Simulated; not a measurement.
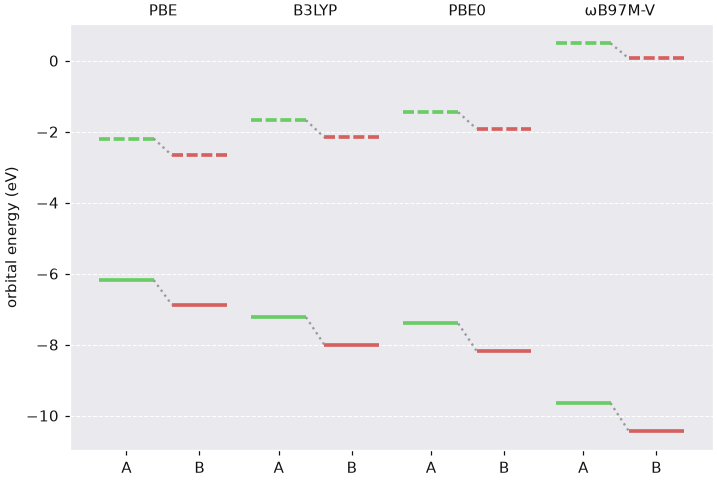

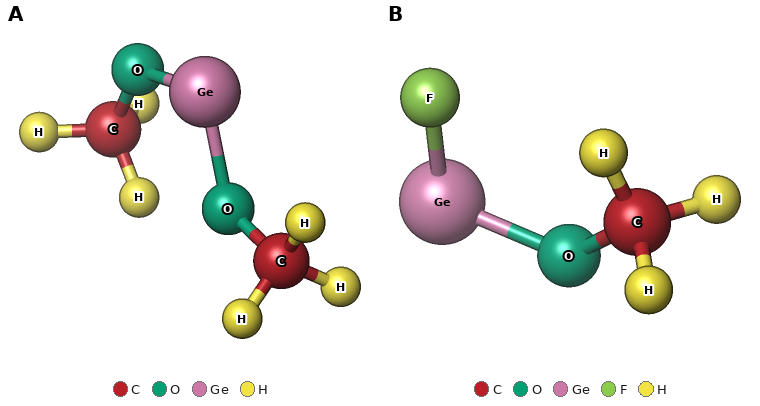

One change: A, C₂H₆GeO₂ (SMILES C[O][Ge][O]C), becomes B, CH₃FGeO (SMILES C[O][Ge][F]). CH₃O (bound through O) on Ge is replaced by F. HOMO (solid) and LUMO (dashed) computed in def2-TZVPP at PBE0-D4/def2-TZVP geometries, both minima by their frequencies, gas phase. Empty levels above zero depend strongly on the basis.

What does the change do to HOMO and LUMO?

PBE: the HOMO falls by 0.70 eV, the LUMO falls by 0.47 eV, and the separation goes from 3.99 to 4.21 eV. B3LYP: the HOMO falls by 0.77 eV, the LUMO falls by 0.48 eV, and the separation goes from 5.55 to 5.84 eV. PBE0: the HOMO falls by 0.77 eV, the LUMO falls by 0.47 eV, and the separation goes from 5.95 to 6.26 eV. ωB97M-V: the HOMO falls by 0.79 eV, the LUMO falls by 0.43 eV, and the separation goes from 10.14 to 10.50 eV.

Do the functionals agree on the effect?

They agree on the direction for both levels; the HOMO shift lies between −0.79 and −0.70 eV and the LUMO shift between −0.48 and −0.43 eV, while the separations themselves differ by up to 6.3 eV between functionals.

Note: one conformer of each flexible molecule.
